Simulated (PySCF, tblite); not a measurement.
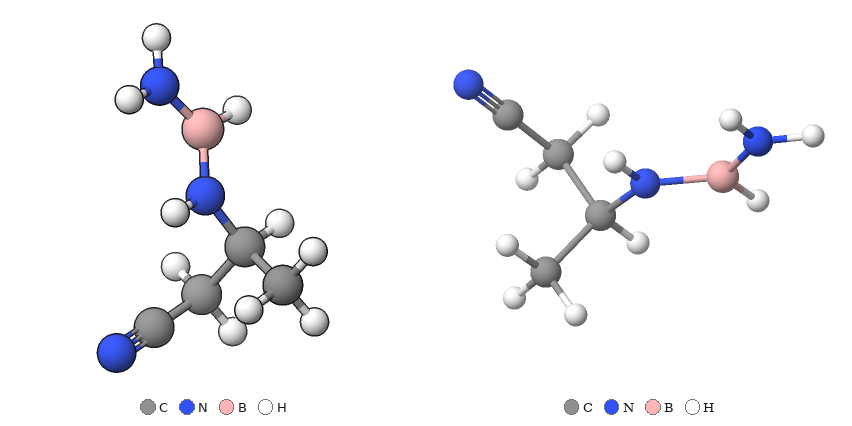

Both panels show the same species.

The computed structure is the end point of a GFN2-xTB optimisation. A GFN2-xTB frequency run at this geometry shows a minimum.

Describe the molecule.

It has 18 atoms: 4 carbon, 10 hydrogen, 1 boron and 3 nitrogen (C4H10BN3). Its SMILES string is `C[C@@H](CC#N)NBN`. It has no ring. Among its groups: nitrile, B–H bond. The point group is C1. Coordination: 3 C tetrahedral; 1 C linear; 2 N trigonal planar; 1 B trigonal planar.

More results for the same structure follow; atom numbers are the same in all pictures, views and colours differ.

**NMR shielding**

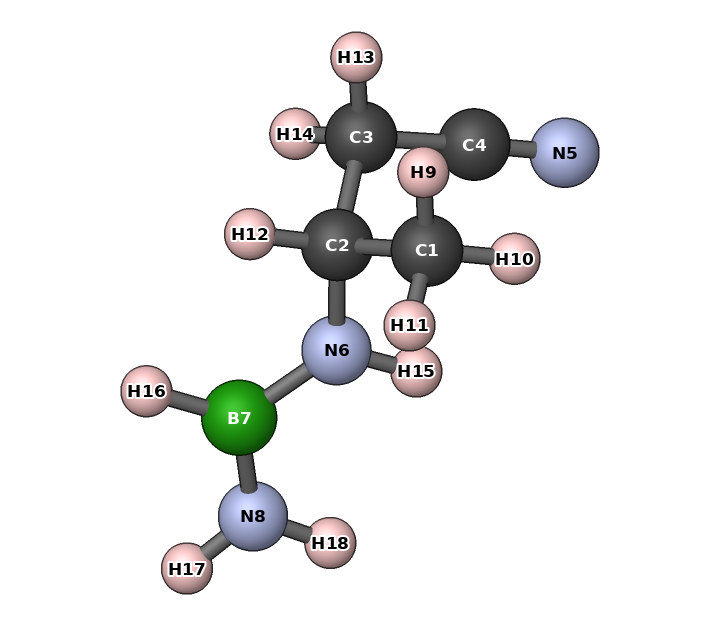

A GFN2-xTB frequency run at this geometry shows a minimum. Method: GIAO PBE0/pcSseg-1 NMR shielding, non-relativistic, gas phase (PySCF 2.14.0). Principal shieldings σ11 ≤ σ22 ≤ σ33, span Ω = σ33 − σ11, skew κ = 3(σiso − σ22)/Ω.

Give the shielding tensors of the B atoms.

| atom | σ11 | σ22 | σ33 | σiso | Ω | κ |
| --- | --- | --- | --- | --- | --- | --- |
| B7 | 46.5 | 77.0 | 109.4 | 77.6 | 62.9 | 0.03 |

Shieldings and span in ppm.

**Bond orders**

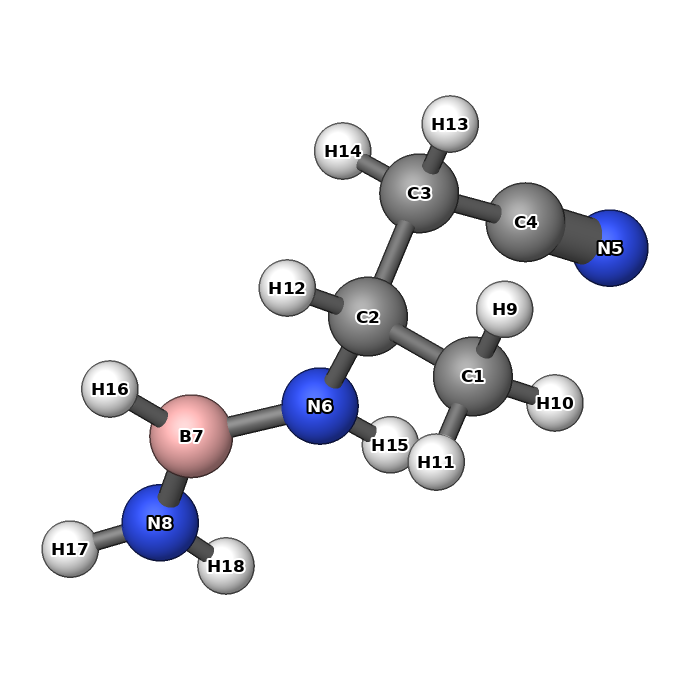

The thickness of each stick grows with its Mayer bond order. A GFN2-xTB frequency run at this geometry shows a minimum. Computed with PBE0/pcSseg-1 (PySCF 2.14.0).

List the Mayer bond orders of C1–C2, C2–C3, C2–N6, C3–C4, C4–N5, N6–B7, B7–N8 (bonds between heavy atoms, one of each equivalent set).

```
 bond  Mayer order  length (Å)
C1–C2         1.02       1.531
C2–C3         1.00       1.555
C2–N6         0.97       1.436
C3–C4         1.00       1.437
C4–N5         3.04       1.144
N6–B7         1.17       1.405
B7–N8         1.27       1.399
```

**Dipole moment**

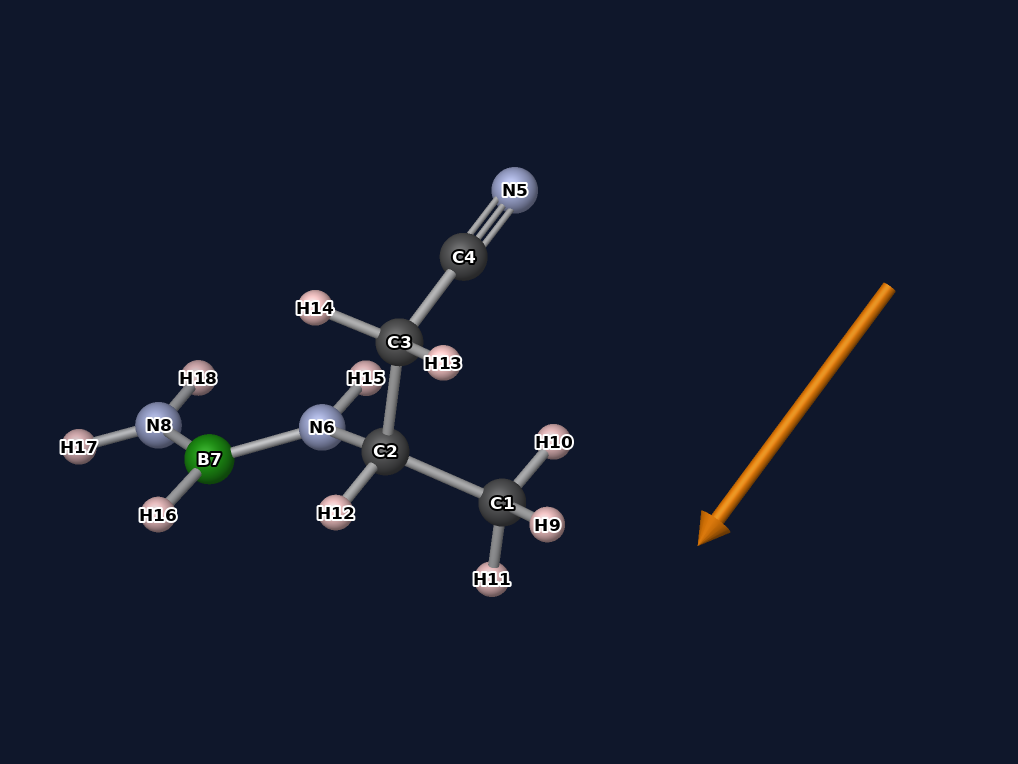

The arrow beside the molecule shows the direction of the dipole moment, from the negative to the positive end (its length means nothing). A GFN2-xTB frequency run at this geometry shows a minimum. Properties computed with PBE0/pcSseg-1, gas phase (PySCF 2.14.0).

> How large is the dipole moment?

2.83 D; it points from the side of N5 to the side of H16 (the outermost atoms at the two ends).

**Charges**

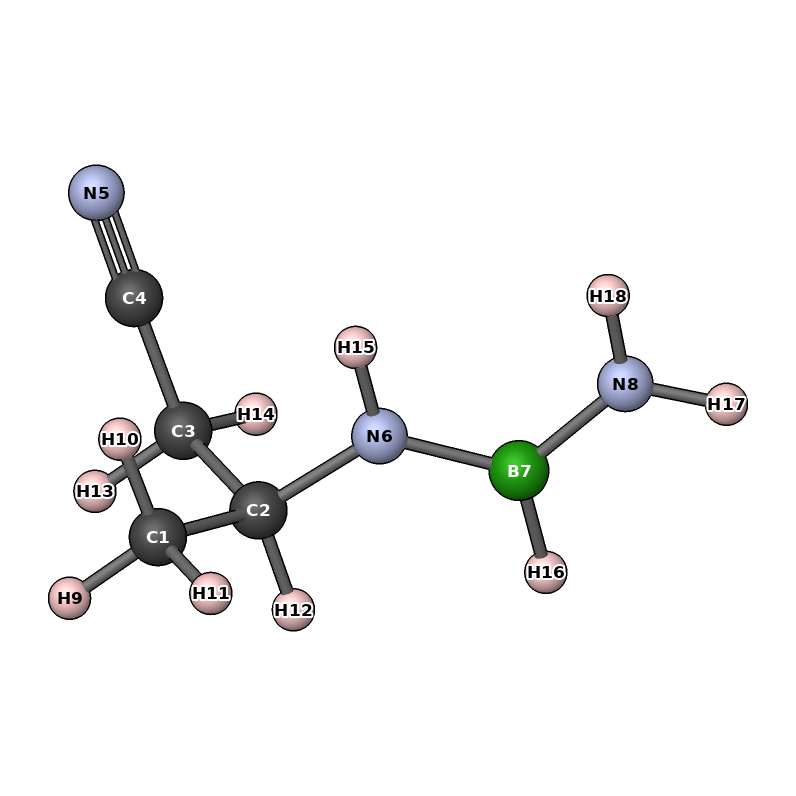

The questions are on Mulliken charges. A GFN2-xTB frequency run at this geometry shows a minimum. Method: PBE0/pcSseg-1, gas phase (PySCF 2.14.0).

Give the Mulliken charges atom by atom.

```json
{"atom": "C1", "value (e)": "−0.20"}
{"atom": "C2", "value (e)": "−0.14"}
{"atom": "C3", "value (e)": "−0.13"}
{"atom": "C4", "value (e)": "0.03"}
{"atom": "N5", "value (e)": "−0.26"}
{"atom": "N6", "value (e)": "−0.49"}
{"atom": "B7", "value (e)": "0.33"}
{"atom": "N8", "value (e)": "−0.48"}
{"atom": "H9", "value (e)": "0.11"}
{"atom": "H10", "value (e)": "0.12"}
{"atom": "H11", "value (e)": "0.13"}
{"atom": "H12", "value (e)": "0.13"}
{"atom": "H13", "value (e)": "0.16"}
{"atom": "H14", "value (e)": "0.17"}
{"atom": "H15", "value (e)": "0.19"}
{"atom": "H16", "value (e)": "−0.04"}
{"atom": "H17", "value (e)": "0.19"}
{"atom": "H18", "value (e)": "0.17"}
```

Mulliken values depend strongly on the basis set and can even reverse the polarity of a bond. The geometry is semi-empirical. Around B such bond lengths and angles can be off by a tenth of an ångström or more and by several degrees, and values that hang on the shape move with them.

Wall time with 18 atoms in the input: PBE0/pcSseg-1 NMR shielding in PySCF, 48 s, on one thread of Arm Neoverse N1. The hosts were shared with other jobs, which can slow a run.
